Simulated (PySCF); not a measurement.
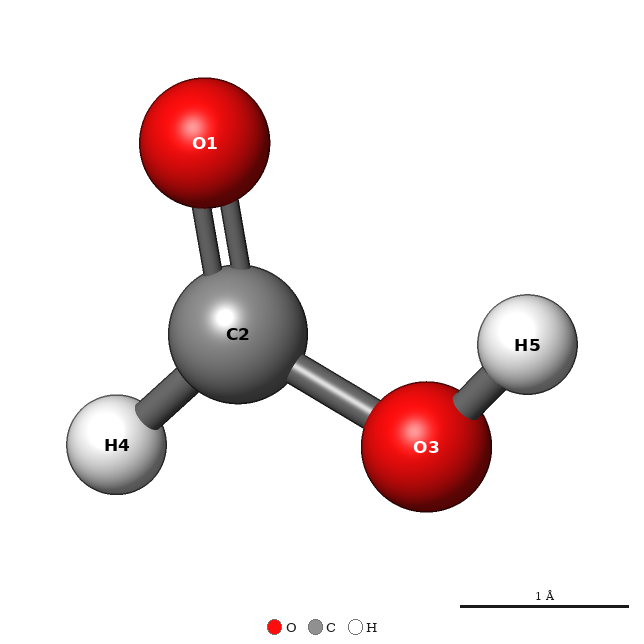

Numbered structure. The geometry was computed by an optimisation with PBE0-D3(BJ)/def2-SVP. No frequency run is at hand to confirm it as a minimum.

List the bonds and their lengths.

```json
{"bond": "O1–C2", "length (Å)": "1.196", "order": "double"}
{"bond": "C2–O3", "length (Å)": "1.332", "order": "single"}
{"bond": "C2–H4", "length (Å)": "1.110", "order": "single"}
{"bond": "O3–H5", "length (Å)": "0.971", "order": "single"}
```

Run time: the PBE0-D3(BJ)/def2-SVP geometry optimisation behind this (5 atoms in its input) needed 4.8 s (wall time) on one thread (processor not recorded).
